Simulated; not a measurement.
# Pair distributions of 80SiO₂–20Na₂O (mol %) glass

An 80SiO₂–20Na₂O (mol %) glass at 2.43 g/cm³. The cell comes from a melt at 4000 K, run with the pair potential of Pedone and co-workers (2006) and cooled to 300 K at 800 K/ps. After that cell and atoms were relaxed with PBE, which took the density from 2.38 to 2.43 g/cm³. g(r) compares the number of pairs at each distance with that of a uniform spread of atoms, here smoothed by 0.09 Å.

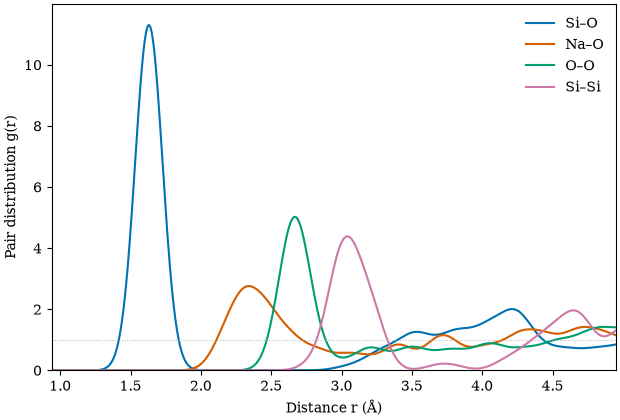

**Which pair of atoms stands closest, and where is its first peak?** Si–O, at 1.63 Å.

**How many O neighbours has a Si atom, and does the number depend on a cutoff?** The Si–O bonds average 1.64 Å, with a spread of 0.03 Å, and no Si–O pair lies between 1.73 and 3.02 Å, so neighbours can be counted without a choice of cutoff: every Si atom has four.

Values given without a source come from calculations.

Run time: 67 s on 8 threads of Arm Neoverse V2, shared host (cell relaxation, PBE, Na2Si4O9, 75 atoms, k-mesh 1×1×1, cutoff 420 eV).
